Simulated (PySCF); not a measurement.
# C₃H₁₀BN: core-level calculation

C₃H₁₀BN, SMILES [BH3-][NH2+]C1CC1, computed with delta-SCF UKS B3LYP, pcX-2 on the ionised atom, pcseg-1 elsewhere, spin-free X2C (PySCF 2.14.0).

Figures and captions count atoms from 1; the log counts them from 0 in places.

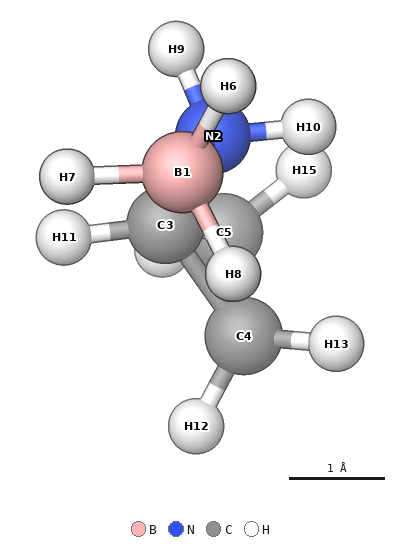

The input geometry (ball-and-stick view, seen at an oblique angle; atoms are numbered from 1 in the order of the input). Bond lengths as drawn: B–H 1.22 to 1.23 Å, B–N 1.63 Å, C–C 1.49 to 1.51 Å, C–H 1.09 Å, C–N 1.45 Å and H–N 1.02 Å.

### Key numbers

```tsv
quantity	value
outcome	converged
hardware	1 CPU thread, shared host
wall time	42 s
peak memory	0.63 GiB
```

### Input file
```
{"job": {"kind": "xps", "xc": "B3LYP"}, "charge": 0, "multiplicity": 1}
B     -2.067688    -0.174519     0.105449
N     -0.690697     0.632626    -0.228945
C      0.475233    -0.201682    -0.469003
C      1.286050    -0.648640     0.693304
C      1.855087     0.347114    -0.282242
H     -2.916731     0.697826     0.253713
H     -2.275665    -0.884917    -0.872011
H     -1.847430    -0.811544     1.127346
H     -0.863021     1.219407    -1.047951
H     -0.507142     1.277931     0.541602
H      0.284962    -0.913020    -1.276439
H      1.661583    -1.674212     0.691152
H      0.986436    -0.288374     1.681808
H      2.636033     0.024565    -0.975530
H      1.956074     1.385378     0.049753
```

The first line tells a small driver script what to run in PySCF; the rest is the geometry in Å.

Launched with:
```bash
OMP_NUM_THREADS=1 python <driver script> task.json out
```

### What the program printed
```
ground state, core basis on atom 0 (B), 151 functions
  cycle   1  E = -199.90573857  |g| = 4.20e-01
  cycle   2  E = -199.91389654  |g| = 4.10e-01
  cycle   3  E = -199.96416264  |g| = 4.84e-02
  cycle   4  E = -199.96460535  |g| = 2.30e-02
  cycle   5  E = -199.96473891  |g| = 4.50e-03
  cycle   6  E = -199.96474291  |g| = 1.91e-03
  cycle   7  E = -199.96474449  |g| = 2.52e-04
  E(ground) = -199.96483467 Eh
hole in B 1s of atom 0
  cycle   1  E = -192.41923426  |g| = 1.17e+00
  cycle   2  E = -192.08012478  |g| = 1.30e+00
  cycle   3  E = -192.81317402  |g| = 2.28e-01
  cycle   4  E = -192.83542578  |g| = 1.02e-01
  cycle   5  E = -192.84018176  |g| = 2.01e-02
  cycle   6  E = -192.84036220  |g| = 7.27e-03
  cycle   7  E = -192.84038646  |g| = 1.74e-03
  cycle   8  E = -192.84038941  |g| = 6.21e-04
  cycle   9  E = -192.84039015  |g| = 3.13e-04
  E(ion) = -192.84040569 Eh   <S^2> = 0.7596   hole on atom = 1.000   binding energy = 193.866 eV
ground state, core basis on atom 1 (N), 151 functions
  cycle   1  E = -199.98064559  |g| = 5.52e-02
  cycle   2  E = -199.98054348  |g| = 3.20e-02
  cycle   3  E = -199.98065511  |g| = 2.30e-02
  cycle   4  E = -199.98076396  |g| = 1.99e-03
  cycle   5  E = -199.98076473  |g| = 1.52e-04
  E(ground) = -199.98061030 Eh
hole in N 1s of atom 1
  cycle   1  E = -184.32365223  |g| = 1.87e+00
  cycle   2  E = -183.69174388  |g| = 2.09e+00
  cycle   3  E = -184.96482267  |g| = 3.47e-01
  cycle   4  E = -185.00075474  |g| = 1.36e-01
  cycle   5  E = -185.00930155  |g| = 3.28e-02
  cycle   6  E = -185.00976990  |g| = 3.93e-03
  cycle   7  E = -185.00977684  |g| = 1.99e-03
  cycle   8  E = -185.00977915  |g| = 7.01e-04
  cycle   9  E = -185.00977966  |g| = 2.10e-04
  E(ion) = -185.00952595 Eh   <S^2> = 0.7592   hole on atom = 1.000   binding energy = 407.384 eV
ground state, core basis on atom 2 (C), 151 functions
  cycle   1  E = -199.97224910  |g| = 4.73e-02
  cycle   2  E = -199.97214847  |g| = 3.33e-02
  cycle   3  E = -199.97232584  |g| = 1.57e-02
  cycle   4  E = -199.97237666  |g| = 1.51e-03
  cycle   5  E = -199.97237669  |g| = 2.36e-04
  E(ground) = -199.97211802 Eh
hole in C 1s of atom 2
  cycle   1  E = -188.66482394  |g| = 1.53e+00
  cycle   2  E = -187.28804766  |g| = 2.27e+00
  cycle   3  E = -189.15711753  |g| = 3.79e-01
  cycle   4  E = -189.20686582  |g| = 2.13e-01
  cycle   5  E = -189.22472414  |g| = 6.20e-02
  cycle   6  E = -189.22626785  |g| = 1.05e-02
  cycle   7  E = -189.22633476  |g| = 2.44e-03
  cycle   8  E = -189.22634008  |g| = 1.07e-03
  cycle   9  E = -189.22634107  |g| = 5.89e-04
  cycle  10  E = -189.22634127  |g| = 1.57e-04
  E(ion) = -189.22601935 Eh   <S^2> = 0.7611   hole on atom = 1.000   binding energy = 292.416 eV
ground state, core basis on atom 3 (C), 151 functions
  cycle   1  E = -199.97097001  |g| = 4.32e-02
  cycle   2  E = -199.97093840  |g| = 1.97e-02
  cycle   3  E = -199.97096810  |g| = 1.58e-02
  cycle   4  E = -199.97102456  |g| = 1.10e-03
  cycle   5  E = -199.97102529  |g| = 2.69e-04
  E(ground) = -199.97091496 Eh
hole in C 1s of atom 3
  cycle   1  E = -188.70126934  |g| = 1.52e+00
  cycle   2  E = -188.14162399  |g| = 1.78e+00
  cycle   3  E = -189.22681461  |g| = 2.78e-01
  cycle   4  E = -189.25547199  |g| = 8.61e-02
  cycle   5  E = -189.25847134  |g| = 2.95e-02
  cycle   6  E = -189.25884699  |g| = 5.55e-03
  cycle   7  E = -189.25886173  |g| = 2.40e-03
  cycle   8  E = -189.25886592  |g| = 7.70e-04
  cycle   9  E = -189.25886638  |g| = 2.77e-04
  E(ion) = -189.25871679 Eh   <S^2> = 0.7603   hole on atom = 1.000   binding energy = 291.494 eV
```

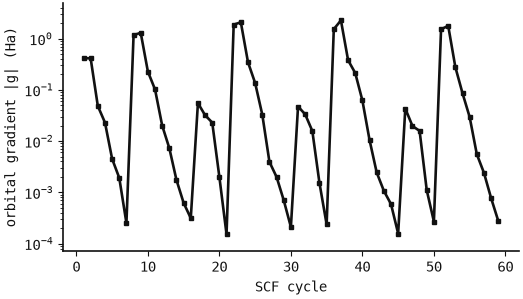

Convergence of the self-consistent field: orbital gradient |g| against the SCF cycle. All cycles printed in the log are drawn one after another.

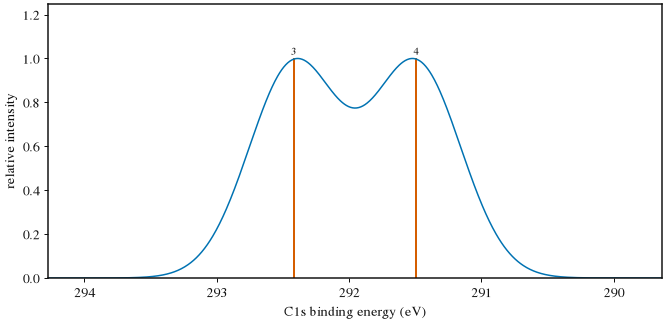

C1s binding energies by ΔSCF of the atoms computed, labelled by atom number, with a Gaussian envelope of 0.8 eV full width. They run from 291.49 eV (atom 4) to 292.42 eV (atom 3).

Hardware used: one thread of Intel Xeon Platinum 8488C. The machine was shared with other jobs.
